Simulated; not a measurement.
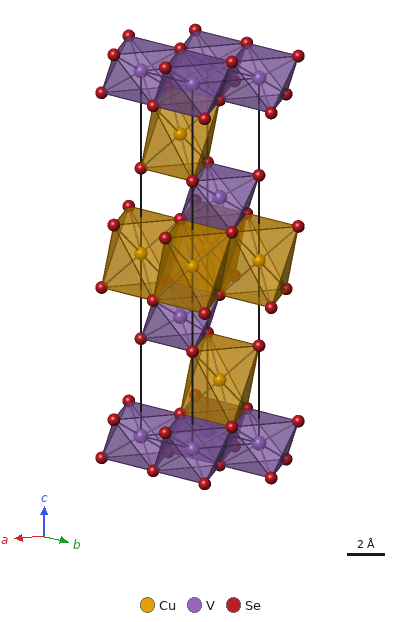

Fig. 1: The structure (polyhedral view of the cell 3 times as large as that of the calculation, set on its symmetry axes, seen at an oblique angle; polyhedra are completed across the faces of the cell). An atom can appear more than once, as a periodic image.

# VCuSe2: single-point calculation (part 1 of 2)

- system: VCuSe2 (R-3m, 4 atoms in the cell)
- method: DFT LDA+U, scalar-relativistic, plane waves, PAW, Ueff = 8 eV on V atom 2 d, spin-polarised

The structure was built on a prototype by a generator; it need not be a known phase. It belongs to a series of runs on one base structure; here: total moment locked. Figures and captions count atoms from 1; the log counts them from 0 in places.

**The program's output**
```
Warning: output.stress: scf.convergence.dr2_threshold = 1e-7 eV (the SCF's general default) is looser than the 4e-10 eV advised for a printed stress (1e-10 eV for each atom of the cell: 4). What an SCF threshold leaves in a stress goes as its square root, and in the free energy as the threshold itself, and one threshold admits the most on a small cell: of the crystals measured, under no hybrid functional and no lock of the moments, on runs that ended without the residual-converged pass, on stresses that held no estimate of that error, the worst erred by over 100 MPa in a component at 1e-7 eV an atom and by under 5 at 1e-10. Set scf.convergence.dr2_threshold to 4e-10 eV or tighter. The threshold is an SCF's pass mark: one that does not reach it within its budget of iterations ends unconverged, or closes short of it on a stop that the run arms, and scf.convergence.dr2_threshold's page says what that costs each kind of run
basis.fft_grid_basis auto: the FFT boxes are laid along the combinations [[1, 0, -1], [0, 1, -1], [0, 0, 1]] of the cell's own vectors, 3.773, 3.773 and 7.186 Å long. The dense box has 27×27×50 points. Along the cell's own vectors, as sized, it would have 50×50×50, 3.43 times as many. Of the 12 symmetry operations that the crystal satisfies within crystal.symmetry.tolerance (time reversal apart; of a slab, those that keep its plane) the dense box along the cell's own vectors carries 12, and the one as laid loses 8 of those. basis.fft_grid_basis: typed keeps the cell's own vectors: state it where this run's energies or levels are differenced outside the engine with another run's, or held beside a run that keeps those vectors.
Cu: projections on atomic orbitals take those of the free atom [Ne] 3s2 3p6 3d10 4s1, of charge +0.00 (hamiltonian.pseudopotentials.projection_atoms); the dataset's partial waves leave at most 2.0e-6 of an orbital's norm unspanned inside its sphere
V: projections on atomic orbitals take those of the free atom [Ne] 3s2 3p6 3d3 4s2, of charge +0.00 (hamiltonian.pseudopotentials.projection_atoms); the dataset's partial waves leave at most 5.8e-7 of an orbital's norm unspanned inside its sphere
Se: projections on atomic orbitals take those of the free atom [Ar] 3d10 4s2 4p4, of charge +0.00 (hamiltonian.pseudopotentials.projection_atoms); the dataset's partial waves leave at most 2.3e-6 of an orbital's norm unspanned inside its sphere
Engine: dft, x86_64-unknown-linux-gnu
Pseudopotentials: kind: paw
Pseudopotential: Cu, paw, valence charge 19, recommended cutoff 420 eV (normal), Cu.paw
Pseudopotential: V, paw, valence charge 13, recommended cutoff 420 eV (normal), V.paw
Pseudopotential: Se, paw, valence charge 16, recommended cutoff 420 eV (normal), Se.paw
Functional definition: SPW92
  exchange = slater_x
  correlation = pw_c
Crystal: 4 atoms, lattice volume = 84.404 Å³
Basis set: ecut = 420 eV, 1655 PW (Γ), FFT grids on a1−a3, a2−a3, a3
Bands: 39, of which v1, the nominal top of the filled ones, is band 32 counted from 1 (31 counted from 0)
Symmetry: 12 space group operations
Space group: R-3m (ITA 166), of the structure as read, at distance tolerance 4.4e-5 Å
Magnetic group: BNS 166.97 (UNI 1327), of the structure as read, at distance tolerance 4.4e-5 Å
k-points: 32 of 216
Non-local potential: Cu, projectors of the file, l = 0: 3, l = 1: 2, l = 2: 3, l = 3: 1
Non-local potential: V, projectors of the file, l = 0: 3, l = 1: 2, l = 2: 3, l = 3: 1
Non-local potential: Se, projectors of the file, l = 0: 2, l = 1: 2, l = 2: 3, l = 3: 1
PAW form: soft (Blöchl's): semilocal exchange-correlation on the pseudo side does not see the compensation charge
PAW frozen core: Cu, regenerated for the run's functional, and the local potential with it (the file was generated under x = pbe(κ = 0.804, μ = 0.2195149727645171), c = pbe(β = 0.06672455060314922))
PAW frozen core: V, regenerated for the run's functional, and the local potential with it (the file was generated under x = pbe(κ = 0.804, μ = 0.2195149727645171), c = pbe(β = 0.06672455060314922))
PAW frozen core: Se, regenerated for the run's functional, and the local potential with it (the file was generated under x = pbe(κ = 0.804, μ = 0.2195149727645171), c = pbe(β = 0.06672455060314922))
PAW one-centre angular grid: Cu, 590 points (default); XC on 64 Gauss nodes
PAW one-centre angular grid: V, 590 points (default); XC on 64 Gauss nodes
PAW one-centre angular grid: Se, 590 points (default); XC on 64 Gauss nodes
Initial density: superposition of atomic densities (chi_scale 0.1, normalization cell, long waves kept (reshape's long-wave potential 0.06 eV rms))
Starting moments: Σ|m| = 1 μB on 1 of 4 sites
Initial wavefunctions: pseudopotential atomic-orbital guess
Functional: x = slater, c = lda
SCF iter   1: F=—  HF=-20177.934489 eV  |F-HF|=—  |Δ(HF+E_count)|=         —  Δρ=2.45e-1 (↑2.45e-1 ↓6.44e-2)  dr2=1.40e2  dr2_m=6.60e0  M=1.000 μB ∫|m|=4.079 μB  β_m=0.30  ethr=3.10e-3  ⟨swp⟩=5.6  Hψ=8423  notcnv=0
preconditioner: auto → Kerker (q_TF=auto, 2.605 Å⁻¹)  [metal: Δε(μ)=0.001 eV  Ē_g=6.096 eV  σ=0.050 eV  W_gap=0.02  n_scr=28 (ndim 8)  ℏωp=21.4 eV  f_vac=0.020  D(μ)=15.77/eV (n_scr^D=288)]
spin=Collinear: Kerker preconditioning applied to the charge; magnetization (m = ρ↑ − ρ↓) channel mixes plain (no charge-response kernel on spin).
SCF iter   2: F=—  HF=-20179.294162 eV  |F-HF|=—  |Δ(HF+E_count)|=    1.36e0  Δρ=1.11e-1 (↑1.11e-1 ↓7.15e-2)  dr2=1.82e1  dr2_m=3.97e-1  M=1.000 μB ∫|m|=2.299 μB  β_m=0.25  ethr=3.10e-3  ⟨swp⟩=3.5  Hψ=6622  notcnv=0  defer=72
SCF iter   3: F=—  HF=-20175.168999 eV  |F-HF|=—  |Δ(HF+E_count)|=    4.13e0  Δρ=5.53e-2 (↑5.53e-2 ↓3.77e-2)  dr2=3.84e0  dr2_m=3.27e-1  M=1.000 μB ∫|m|=2.970 μB  β_m=0.63  ethr=3.10e-3  ⟨swp⟩=2.9  Hψ=5613  notcnv=0  defer=100
SCF iter   4: F=—  HF=-20176.541941 eV  |F-HF|=—  |Δ(HF+E_count)|=    1.37e0  Δρ=1.51e-1 (↑1.51e-1 ↓1.34e-2)  dr2=2.70e1  dr2_m=4.20e0  M=1.000 μB ∫|m|=5.286 μB  β_m=0.38  ethr=3.10e-3  ⟨swp⟩=2.7  Hψ=5498  notcnv=0  defer=101  recentre
SCF iter   5: F=—  HF=-20176.191147 eV  |F-HF|=—  |Δ(HF+E_count)|=   3.51e-1  Δρ=5.06e-2 (↑5.06e-2 ↓1.48e-2)  dr2=3.22e0  dr2_m=4.51e-1  M=1.000 μB ∫|m|=4.636 μB  β_m=0.17  ethr=3.10e-3  ⟨swp⟩=2.3  Hψ=5438  notcnv=0  defer=88
SCF iter   6: F=—  HF=-20176.455102 eV  |F-HF|=—  |Δ(HF+E_count)|=   2.64e-1  Δρ=4.42e-2 (↑4.42e-2 ↓1.26e-2)  dr2=3.33e0  dr2_m=2.17e-1  M=1.000 μB ∫|m|=5.064 μB  β_m=0.36  ethr=3.10e-3  ⟨swp⟩=2.5  Hψ=3862  notcnv=0  defer=120
SCF iter   7: F=—  HF=-20176.401756 eV  |F-HF|=—  |Δ(HF+E_count)|=   5.33e-2  Δρ=1.96e-2 (↑1.96e-2 ↓7.94e-3)  dr2=9.20e-1  dr2_m=2.88e-2  M=1.000 μB ∫|m|=4.862 μB  β_m=0.49  ethr=3.10e-3  ⟨swp⟩=2.1  Hψ=2955  notcnv=0  defer=120
SCF iter   8: F=—  HF=-20176.951236 eV  |F-HF|=—  |Δ(HF+E_count)|=   5.49e-1  Δρ=5.76e-2 (↑5.76e-2 ↓9.74e-3)  dr2=4.06e0  dr2_m=4.49e-1  M=1.000 μB ∫|m|=4.346 μB  β_m=0.56  ethr=1.44e-3  ⟨swp⟩=3.9  Hψ=5432  notcnv=0  defer=109  recentre
SCF iter   9: F=—  HF=-20176.630755 eV  |F-HF|=—  |Δ(HF+E_count)|=   3.20e-1  Δρ=2.30e-2 (↑2.30e-2 ↓1.41e-3)  dr2=5.62e-1  dr2_m=9.40e-2  M=1.000 μB ∫|m|=4.485 μB  β_m=0.78  ethr=1.44e-3  ⟨swp⟩=3.0  Hψ=4153  notcnv=0  defer=119
SCF iter  10: F=—  HF=-20176.631195 eV  |F-HF|=—  |Δ(HF+E_count)|=   4.39e-4  Δρ=1.99e-2 (↑1.99e-2 ↓8.58e-4)  dr2=4.64e-1  dr2_m=7.21e-2  M=1.000 μB ∫|m|=4.466 μB  β_m=0.48  ethr=8.78e-4  ⟨swp⟩=1.5  Hψ=2584  notcnv=0  defer=118
SCF iter  11: F=—  HF=-20176.610268 eV  |F-HF|=—  |Δ(HF+E_count)|=   2.09e-2  Δρ=1.29e-2 (↑1.29e-2 ↓8.59e-4)  dr2=2.19e-1  dr2_m=2.85e-2  M=1.000 μB ∫|m|=4.478 μB  β_m=0.74  ethr=7.24e-4  ⟨swp⟩=2.1  Hψ=2611  notcnv=0  defer=118
SCF iter  12: F=—  HF=-20176.592437 eV  |F-HF|=—  |Δ(HF+E_count)|=   1.78e-2  Δρ=6.14e-3 (↑6.14e-3 ↓1.79e-4)  dr2=5.02e-2  dr2_m=7.21e-3  M=1.000 μB ∫|m|=4.498 μB  β_m=0.72  ethr=3.42e-4  ⟨swp⟩=2.5  Hψ=2888  notcnv=0  defer=109
SCF iter  13: F=—  HF=-20176.588349 eV  |F-HF|=—  |Δ(HF+E_count)|=   4.09e-3  Δρ=6.52e-4 (↑6.52e-4 ↓2.06e-4)  dr2=8.26e-4  dr2_m=5.93e-5  M=1.000 μB ∫|m|=4.509 μB  β_m=0.86  ethr=7.85e-5  ⟨swp⟩=2.2  Hψ=3325  notcnv=0  defer=106
SCF iter  14: F=—  HF=-20176.588857 eV  |F-HF|=—  |Δ(HF+E_count)|=   5.07e-4  Δρ=1.99e-3 (↑1.99e-3 ↓2.90e-4)  dr2=3.69e-3  dr2_m=5.81e-4  M=1.000 μB ∫|m|=4.499 μB  β_m=0.86  ethr=1.29e-6  ⟨swp⟩=2.9  Hψ=4817  notcnv=0  defer=106
SCF iter  15: F=—  HF=-20176.588581 eV  |F-HF|=—  |Δ(HF+E_count)|=   2.76e-4  Δρ=2.96e-4 (↑2.96e-4 ↓1.25e-4)  dr2=1.17e-4  dr2_m=9.05e-6  M=1.000 μB ∫|m|=4.504 μB  β_m=0.85  ethr=1.29e-6  ⟨swp⟩=2.2  Hψ=3715  notcnv=0  defer=106
SCF iter  16: F=—  HF=-20176.588660 eV  |F-HF|=—  |Δ(HF+E_count)|=   7.90e-5  Δρ=3.91e-4 (↑3.91e-4 ↓9.13e-5)  dr2=1.83e-4  dr2_m=1.85e-5  M=1.000 μB ∫|m|=4.501 μB  β_m=0.86  ethr=1.83e-7  ⟨swp⟩=2.0  Hψ=4364  notcnv=0  defer=106
SCF iter  17: F=—  HF=-20176.588691 eV  |F-HF|=—  |Δ(HF+E_count)|=   3.11e-5  Δρ=2.67e-4 (↑2.67e-4 ↓8.56e-5)  dr2=7.23e-5  dr2_m=6.99e-6  M=1.000 μB ∫|m|=4.502 μB  β_m=0.83  ethr=1.83e-7  ⟨swp⟩=2.0  Hψ=4365  notcnv=0  defer=106
SCF iter  18: F=—  HF=-20176.588727 eV  |F-HF|=—  |Δ(HF+E_count)|=   3.63e-5  Δρ=6.70e-5 (↑6.70e-5 ↓2.36e-5)  dr2=5.08e-6  dr2_m=6.00e-7  M=1.000 μB ∫|m|=4.501 μB  β_m=0.69  ethr=1.13e-7  ⟨swp⟩=2.2  Hψ=3914  notcnv=0  defer=106
SCF iter  19: F=—  HF=-20176.588740 eV  |F-HF|=—  |Δ(HF+E_count)|=   1.24e-5  Δρ=3.35e-5 (↑3.35e-5 ↓1.19e-5)  dr2=7.58e-7  dr2_m=1.96e-7  M=1.000 μB ∫|m|=4.501 μB  β_m=0.71  ethr=7.93e-9  ⟨swp⟩=2.4  Hψ=4243  notcnv=0  defer=106
SCF iter  20: F=—  HF=-20176.588745 eV  |F-HF|=—  |Δ(HF+E_count)|=   5.61e-6  Δρ=1.74e-5 (↑1.74e-5 ↓6.64e-6)  dr2=5.83e-7  dr2_m=3.38e-8  M=1.000 μB ∫|m|=4.501 μB  β_m=0.79  ethr=1.18e-9  ⟨swp⟩=2.6  Hψ=4375  notcnv=0  defer=106
SCF iter  21: F=—  HF=-20176.588746 eV  |F-HF|=—  |Δ(HF+E_count)|=   7.42e-7  Δρ=2.60e-5 (↑2.60e-5 ↓7.92e-6)  dr2=9.78e-7  dr2_m=6.84e-8  M=1.000 μB ∫|m|=4.501 μB  β_m=0.68  ethr=9.12e-10  ⟨swp⟩=2.1  Hψ=4188  notcnv=0  defer=106
iter 22 met the thresholds in force, and the SCF goes on: an eigenvalue changes by 0.93 meV, over its tolerance of 0.50 meV (output.eigenvalues, Limitations)
SCF iter  22: F=-20176.588746 eV  HF=-20176.588746 eV  |F-HF|=2.71e-8  |Δ(HF+E_count)|=   1.41e-8  Δρ=2.33e-6 (↑2.33e-6 ↓1.86e-6)  dr2=3.31e-8  dr2_m=1.29e-10  M=1.000 μB ∫|m|=4.501 μB  β_m=0.84  ethr=1.56e-10  ⟨swp⟩=8.6  Hψ=10752  notcnv=0
iter 23 met the thresholds in force, and the SCF goes on: an eigenvalue changes by 0.67 meV, over its tolerance of 0.50 meV (output.eigenvalues, Limitations)
SCF iter  23: F=-20176.588746 eV  HF=-20176.588746 eV  |F-HF|=9.81e-9  |Δ(HF+E_count)|=  3.64e-10  Δρ=3.28e-6 (↑3.28e-6 ↓8.06e-7)  dr2=1.16e-8  dr2_m=1.44e-9  M=1.000 μB ∫|m|=4.501 μB  β_m=1.00  ethr=5.17e-11  ⟨swp⟩=1.9  Hψ=7293  notcnv=0
Mixer restart at iter 23: flushing history
SCF iter  24: F=-20176.588745 eV  HF=-20176.588746 eV  |F-HF|=9.11e-7  |Δ(HF+E_count)|=   7.53e-8  Δρ=2.81e-5 (↑2.81e-5 ↓5.75e-6)  dr2=8.87e-7  dr2_m=9.78e-8  M=1.000 μB ∫|m|=4.501 μB  β_m=1.00  ethr=1.81e-11  ⟨swp⟩=2.4  Hψ=4485  notcnv=0  κ⁻¹=1.0e0(r=1)
SCF iter  25: F=-20176.588746 eV  HF=-20176.588746 eV  |F-HF|=2.39e-8  |Δ(HF+E_count)|=   7.35e-8  Δρ=2.49e-6 (↑2.49e-6 ↓6.89e-7)  dr2=2.57e-8  dr2_m=1.25e-9  M=1.000 μB ∫|m|=4.501 μB  ethr=1.81e-11  ⟨swp⟩=1.8  Hψ=7446  notcnv=0
SCF 1 converged in 25 iterations: F = -20176.588746 eV  dr2 = 2.57e-8
  greatest PAW one-centre occupation: 1.000 electrons in one spin orbital (limit 2), on the Cu atom at site 0 (counted from 0), in its partial waves of l = 0
```

The run behind this (4 atoms in its input) needed 6.6 s (wall time) on 2 threads of AMD EPYC 9R45 (Zen 5), with a peak memory of 0.61 GiB. Command: `dft run input.yaml --threads 2 --pin off --max-ram 3072MiB --backend cpu --events-out ev --progress --plain --runs-dir out`. The host was shared, and the program was a development build.
